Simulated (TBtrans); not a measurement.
# Electron transmission: furandithiol between two carbon chains

The transmission of furandithiol between two carbon chains, at zero bias (PBE in SIESTA and TBtrans, DZP basis). The grey steps count the channels that the perfect lead has open at each energy, the most that could pass. Both spins are treated alike.

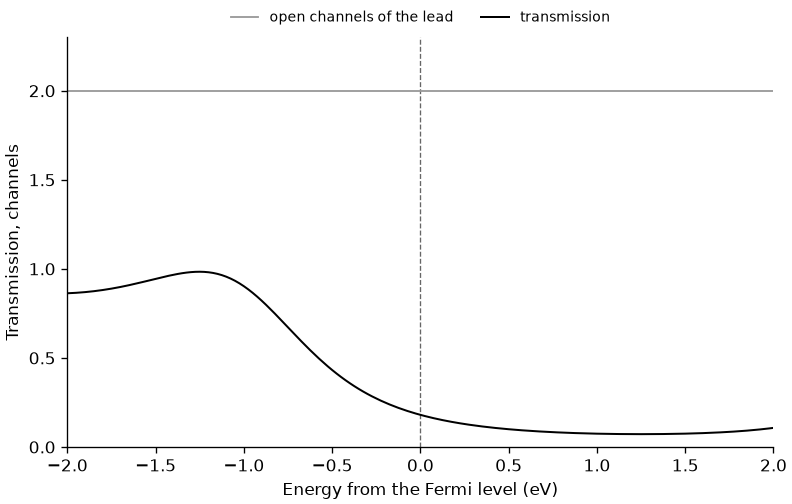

At the Fermi level the lead offers two channels for each spin, of which 0.180 gets through. That makes a conductance of 0.180 G₀ (G₀ = 2e²/h). Within this window the smallest share passes near 1.2 eV: 0.072 of two channels. The leads are straight, evenly spaced chains, which a free chain of such atoms needn't be. Semilocal functionals put molecular levels too close to the Fermi level, which as a rule makes such conductances too large.

Unless a measurement is named, the values are calculated.

The run (TBtrans, transmission, PBE, H2C20S2O, 25 atoms, k-mesh 1×1×2, basis DZP, transverse mesh 1×1) took 5.9 s on 2 MPI ranks of Intel Xeon 6975P-C (Granite Rapids), shared host. The earlier runs whose files it reads are not counted.
